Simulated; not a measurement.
# Bond angles in 85GeO₂–15Li₂O (mol %) glass

An 85GeO₂–15Li₂O (mol %) glass at 3.58 g/cm³. 78 atoms were melted at 4000 K with the pair potential of Pedone and co-workers (2006) and cooled to 300 K at 30 K/ps; the structure is a snapshot at 300 K.

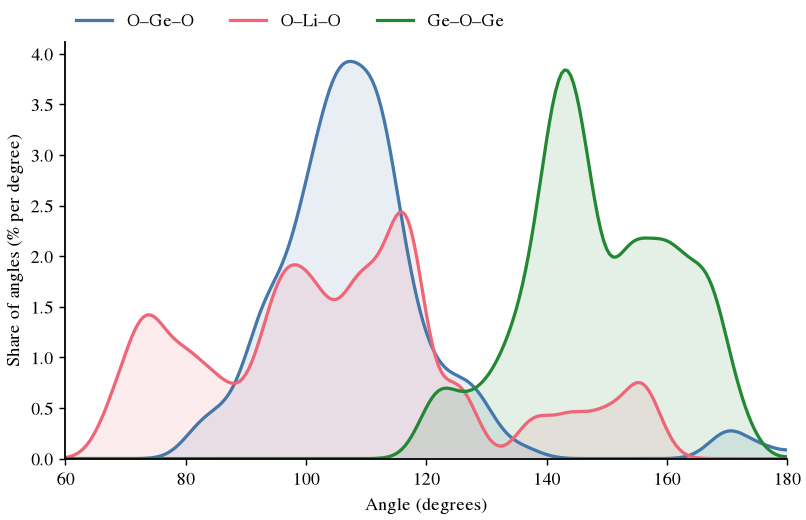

The O–Ge–O angles average 108.8° with a standard deviation of 14.7°; 20 of the 22 Ge atoms have four neighbours, 1 five and 1 six, counted to 2.3 Å. The O–Li–O angles average 106.1° with a standard deviation of 23.0°; 5 of the 8 Li atoms have four neighbours, 2 three and 1 two, counted to 2.6 Å. The Ge–O–Ge angles average 148.5° with a standard deviation of 12.5°. The curves are smoothed by 3°.

Values given without a source come from calculations.

Run time: 20 s on 4 threads of Arm Neoverse V1, shared host (SCF and DOS, PBE, Li4Ge11O24, 78 atoms, k-mesh 1×1×1, cutoff 420 eV).
